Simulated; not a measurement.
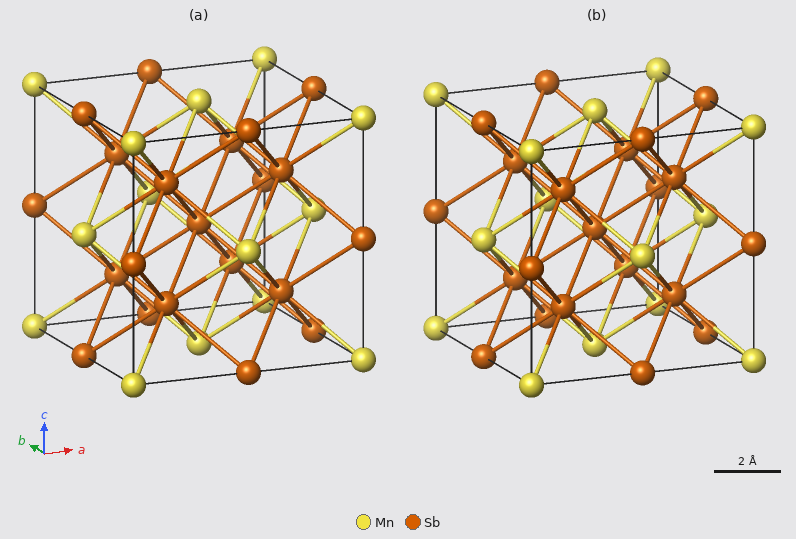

The structure of a crystal of MnSb$_{3}$ (built on the BiF3 (D0_3)_225 type) (coarse preliminary run) before (left) and after (right) a relaxation, at one scale.

The picture is a ball-and-stick view of the conventional cell (4 times the calculation's cell), seen slightly off an axis. Lengths and directions refer to the drawn axes.

Case: BiF3 (D0_3) type (Fm-3m, No. 225).

Level of theory: DFT PBE, scalar-relativistic, plane waves, PAW. Set-up: plane-wave cutoff 420 eV; k-point mesh 4 × 4 × 4; occupations gaussian; smearing width 0.1 eV; collinear spin; cell and atoms relaxed; force threshold 0.04 eV/Å; at most 70 steps.

> Summarise the run.

The atoms keep their places relative to the cell (all moves are under 0.005 Å). Cell: a = b = c 7.615 → 7.356 Å (−3.4 %). Volume −9.8 %. Some distances before and after: Sb–Sb 3.297 → 3.185 Å, Mn–Sb 3.297 → 3.185 Å. The space group stays Fm-3m (No. 225). Over 2 accepted moves (3 points after the start) the energy falls by 49.4 meV per atom. All forces vanish by symmetry, so only the cell relaxes. The pressure goes from −5.11 to −0.25 GPa. At 1 point the geometry stayed and the basis and grid were re-selected for the new cell (energy shift of 0.7 meV per atom at most each time).

Timing: the PBE cell relaxation behind this (4 atoms in its input) took 18 s (wall time) on one thread of Intel Xeon Platinum 8375C (Ice Lake), with a peak memory of 0.47 GiB. The command was `dft run input.yaml --threads 1 --pin off --max-ram 2560MiB --backend cpu --events-out ev --progress --plain --runs-dir out`. The host was shared, so the time is rough. The program was a development build.
